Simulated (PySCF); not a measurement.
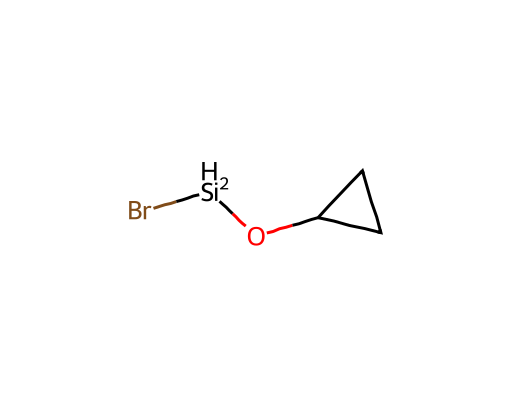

Figure drawn from computed geometries.

2D structure.

**Write the SMILES.**

Br[SiH2]OC1CC1

**Give the formula, hydrogens included.**

C3H7BrOSi.

**An optimisation with PBE0-D3(BJ)/def2-SVP gave a structure of which point group?**

C1. Other conformers may differ.

Cost: the PBE0-D3(BJ)/def2-SVP geometry optimisation behind this (13 atoms in its input) took 2.2 min of wall time on one thread of Arm Neoverse V1, with a peak memory of 0.54 GiB. The host was shared, so the time is rough.
